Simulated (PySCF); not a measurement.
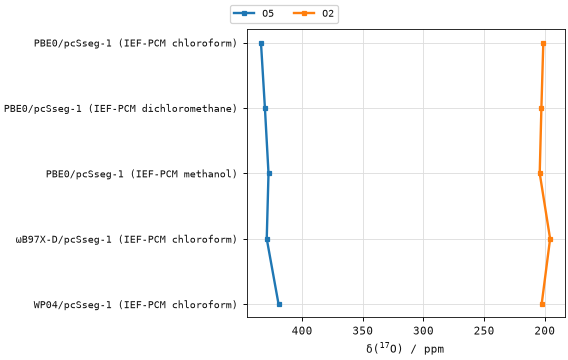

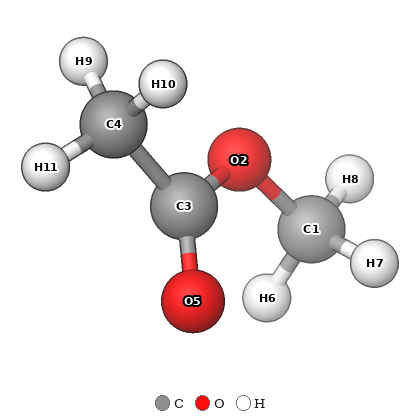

GIAO ¹⁷O shifts of C₃H₆O₂ (methyl acetate), SMILES COC(C)=O at several levels, one geometry, PySCF 2.14.0, at a PBE0-D3(BJ)/def2-SVP geometry (no frequency check); values of one conformer, averaged over methyl-type rotors and exact or near symmetry; other conformers aren't averaged in; each against H₂O at the same level (¹⁷O: a single water molecule, while the usual scale starts at liquid water and gives values some tens of ppm lower).

Q: Which of the plotted signals depends most on the level, and by how much?

A: That of O5: from 419.4 ppm (WP04/pcSseg-1 (IEF-PCM chloroform)) to 434.0 ppm (PBE0/pcSseg-1 (IEF-PCM chloroform)), a spread of 14.5 ppm. The steadiest, O2, moves by 8.6 ppm.

Q: Do all levels give the signals in the same order?

A: Yes, the order of the signals is the same at every level.

Cost: 5 timed runs behind this (inputs of 11 atoms) took 19 to 22 s of wall time each (median 19 s), on one thread of Intel Xeon at 2.5 GHz. The hosts were shared, so the times are rough.
